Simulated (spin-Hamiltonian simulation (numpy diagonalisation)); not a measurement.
# Angular dependence of the EPR lines of an arsenic-centred radical

Each point is a computed resonance of an arsenic-centred radical at 9.5 GHz for one direction of the field in the zy plane. Spin S = 1/2; g = 2.0290; A⊥(⁷⁵As) = 1983 MHz and A∥(⁷⁵As) = 2554 MHz.

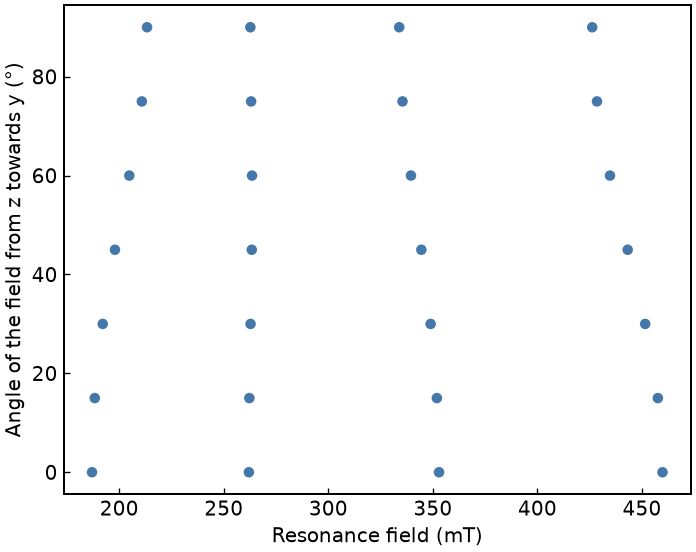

The ⁷⁵As nucleus, with spin 3/2, splits the resonance into four. With the field along z the lines run from 187.0 to 459.8 mT, so |A| = g μ_B ΔB/h = 2580 MHz for a mean step of 90.93 mT. With the field along y the lines run from 213.3 to 426.2 mT, so |A| = g μ_B ΔB/h = 2020 MHz for a mean step of 70.96 mT.
